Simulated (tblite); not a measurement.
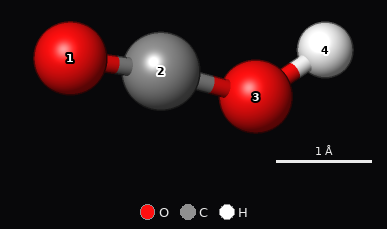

*The input geometry (ball-and-stick view, seen at a tilt; atoms are numbered from 1 in the order of the input).*

Bond lengths as drawn: C–O 1.11 to 1.19 Å and H–O 0.99 Å.

**Frequency calculation, with input and output: CHO$_{2}$ (charge +1)**

- system: CHO$_{2}$, charge +1
- method: GFN2-xTB harmonic vibrations, gas phase (tblite 0.8.0)

### Output
```
mode    cm-1     km/mol
  1     530.0    124.98
  2     577.4      6.38
  3     688.1    388.57
  4    1344.6     29.60
  5    2553.5    837.23
  6    3136.1    653.90
ZPE 52.813  H(298)-E 64.048  G(298)-E -7.089 kJ/mol  S 238.60 J/(mol K)
```

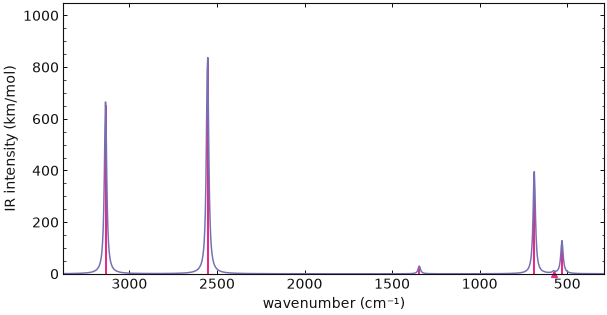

*Harmonic infrared spectrum, unscaled: sticks (degenerate modes added up, dark ones marked on the axis) with a Lorentzian envelope of 16 cm⁻¹ full width, scaled to the tallest stick.*

6 modes from 530 to 3136 cm⁻¹, none imaginary. The strongest line is at 2554 cm⁻¹ (837 km/mol). All modes, in cm⁻¹ (km/mol): 530 (125), 577 (6.4), 688 (389), 1345 (30), 2554 (837), 3136 (654).

This output came from the following input.

### Input file
```
{"job": {"kind": "ir", "xc": "GFN2-xTB", "basis": "xTB"}, "charge": 1, "multiplicity": 1}
O     -1.145939     0.969342    -0.003450
C     -0.187024     0.402044    -0.011135
O      0.766679    -0.304836    -0.020899
H      1.745738    -0.196310    -0.017993
```

The first line tells a small driver script what to run in tblite; the rest is the geometry in Å.

Launch command:
```bash
OMP_NUM_THREADS=1 python <driver script> task.json out
```

### Key numbers

```json
{"quantity": "outcome", "value": "converged"}
{"quantity": "total energy", "value": "−279.2319 eV"}
{"quantity": "zero-point energy", "value": "12.6230 kcal/mol"}
{"quantity": "hardware", "value": "1 CPU thread, shared host"}
{"quantity": "peak memory", "value": "0.41 GiB"}
```

A run of the GFN2-xTB harmonic vibrations calculation behind this (4 atoms in its input) took 0.08 s (wall time) on one thread of Arm Neoverse V1. The machine was shared, so the time is rough.
